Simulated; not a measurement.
# AlC: one candidate of a structure search

The task: take a trial cell of AlC to zero force and stress.

Method: DFT PBE, scalar-relativistic, plane waves, PAW.

## Step 1: Starting point

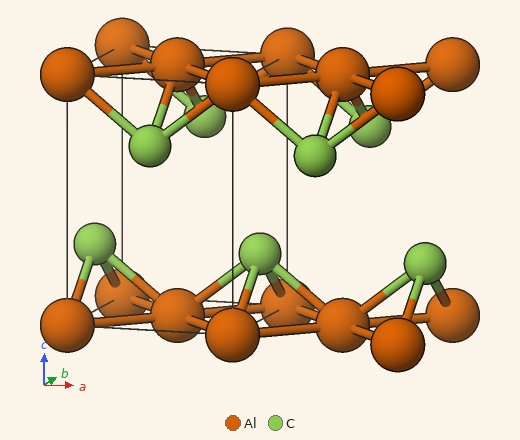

Start, viewed slightly off an axis; aluminium orange, carbon green. 2×1×1 cells are drawn. Atoms on the faces are drawn again on the opposite ones.

As a file:

```cif
data_structure
_symmetry_space_group_name_H-M 'P4/nmm:1'
_symmetry_Int_Tables_number 129
_cell_length_a 3.3784
_cell_length_b 3.3784
_cell_length_c 4.9458
_cell_angle_alpha 90.000
_cell_angle_beta 90.000
_cell_angle_gamma 90.000
_cell_volume 56.45
loop_
_atom_site_label
_atom_site_type_symbol
_atom_site_symmetry_multiplicity
_atom_site_Wyckoff_symbol
_atom_site_fract_x
_atom_site_fract_y
_atom_site_fract_z
_atom_site_occupancy
Al1 Al 2 a 0.00000 0.00000 0.00000 1
C1 C 2 c 0.00000 0.50000 0.26561 1
```

A structure generator made this guess: species swapped into a database cell of FeSe (P4/nmm, No. 129), with Al on the Fe sites and C on the Se sites. Lengths come from tabulated atomic sizes and are only a guess.

## Step 2: Probe: one point on a coarse mesh

Contents of input.yaml:

```yaml
crystal:
  lattice:
    - [3.37838571, 0.0, 0.0]
    - [0.0, 3.37838571, 0.0]
    - [0.0, 0.0, 4.94577653]
  atoms:
    - { symbol: Al, position: [0.0, 0.0, 0.0] }
    - { symbol: Al, position: [0.5, 0.5, 0.0] }
    - { symbol: C, position: [0.0, 0.5, 0.26561001] }
    - { symbol: C, position: [0.5, 0.0, 0.73438999] }
basis:
  ecutwfc: 420
kpoints:
  mp_grid: { grid: [6, 6, 4] }
hamiltonian:
  xc: pbe
scf:
  occupations: { method: gaussian, width: 0.1 }
  lower_state_search: "off"
output:
  forces: true
  stress: true
  eigenvalues: true
```

Launch:

```
$ dft run input.yaml --threads 1 --pin off --max-ram 2560MiB --backend cpu --events-out ev --progress --plain --runs-dir out
```

The program printed (excerpt; [...] marks lines left out):

```text
Warning: RAYON_NUM_THREADS=1 ignored (pool sized by the plan → 1); use --threads N
[...]
Pseudopotentials: kind: paw
Pseudopotential: Al, paw, valence charge 3, recommended cutoff 420 eV (normal), Al.paw
Pseudopotential: C, paw, valence charge 4, recommended cutoff 420 eV (normal), C.paw
Functional definition: PBE
[...]
Crystal: 4 atoms, lattice volume = 56.449 Å³
Basis set: ecut = 420 eV, 1105 PW (Γ), exchange–correlation on 48×48×72 points (8 copies of the dense FFT grid, shifted against one another)
Bands: 11, of which v1, the nominal top of the filled ones, is band 7 counted from 1 (6 counted from 0)
Symmetry: 16 space group operations
Space group: P4/nmm (ITA 129), of the structure as read, at distance tolerance 3.8e-5 Å
[...]
SCF converged after 7 iterations
Free energy (F): -1570.139569 eV
[...]
E sigma→0 (E₀):  -1570.133479 eV
Entropy (-TS):   -0.012180 eV (-3.045 meV/atom)
Fermi energy:    4.524491 eV
[...]
--- Forces (eV/Å), atoms counted from 1 ---
  atom   1  Al     0.00000000     0.00000000     0.00000000
  atom   2  Al     0.00000000     0.00000000     0.00000000
  atom   3  C      0.00000000     0.00000000    -3.22925933
  atom   4  C      0.00000000     0.00000000     3.22925933
[...]
--- Stress (GPa, compression-positive) ---
       21.983162       0.000000       0.000000
        0.000000      21.983162       0.000000
        0.000000       0.000000     -27.696189
  P = ⅓ Tr σ = 5.4234 GPa (54.234 kbar)
--- Band table (eV; the first three rows and the last of 30) ---
  k-point 0: bands = ["-8.1563", "-4.7340", "0.9250", "2.7478", "2.7478", "4.8570", "5.1939", "5.1939", "7.4020", "8.5432", "10.4427"]
[...]
```

Wall time 1.2 s (1 thread of Arm Neoverse V2, shared host); peak memory 0.28 GiB.

Read-out: pressure 5.4 GPa, largest force 3.23 eV/Å, gap on this mesh none (metal). A guess like this is first relaxed loosely on the coarse mesh.

## Step 3: Spin check on a coarse mesh

Changes to input.yaml since step 2:

```diff
@@ -8,4 +8,4 @@
     - { symbol: Al, position: [0.5, 0.5, 0.0] }
-    - { symbol: C, position: [0.0, 0.5, 0.26561001] }
-    - { symbol: C, position: [0.5, 0.0, 0.73438999] }
+    - { symbol: C, position: [0.0, 0.5, 0.26561001], spin: 1.0 }
+    - { symbol: C, position: [0.5, 0.0, 0.73438999], spin: 1.0 }
 basis:
@@ -23 +23,4 @@
   eigenvalues: true
+  populations: true
+magnetization:
+  spin_polarized: true
```

Launch:

```
$ dft run input.yaml --threads 1 --pin off --max-ram 2560MiB --backend cpu --events-out ev --progress --plain --runs-dir out
```

The program printed (excerpt; [...] marks lines left out):

```text
[...]
SCF converged after 28 iterations
Magnetization: -0.0000 μB (7.0000 up, 7.0000 down)
Absolute magnetization: 0.0000 μB (∫|ρ↑−ρ↓|, with the PAW one-centre terms)
Spin contamination: 0.0000 ħ² per cell (⟨S²⟩ above its minimum at these occupations)
[...]
  P = ⅓ Tr σ = 5.4235 GPa (54.235 kbar)
--- Band table (eV; the first three rows and the last of 60) ---
  k-point 0 ↑: bands = ["-8.1563", "-4.7340", "0.9250", "2.7478", "2.7478", "4.8570", "5.1939", "5.1939", "7.4020", "8.5432", "10.4427", "12.1449"]
[...]
--- Löwdin populations: 4 sites ---
  site symbol       q [e]    m [muB]
     0     Al      2.3025     0.0000
     1     Al      2.3025     0.0000
     2      C      4.5864    -0.0000
     3      C      4.5864    -0.0000
  spilling = 0.015875 (of n_electrons = 14.000000)
```

It took 6.4 s on 1 thread of Arm Neoverse V2, shared host; peak memory 0.29 GiB.

Site by site:

| atom | Löwdin electrons |
| --- | --- |
| Al1 | 2.30 |
| Al2 | 2.30 |
| C3 | 4.59 |
| C4 | 4.59 |

The Löwdin counts miss 0.22 of the 14 electrons, which the atomic orbitals do not span, so they are no charges.

The same cell is solved with trial moments on C. The largest site moment that stays is 0.00 μB and the cell's total 0.00 μB. The workflow keeps spin only above 0.25 μB on a site, so the next run goes without spin.

(Continued in part 2 of 3.)
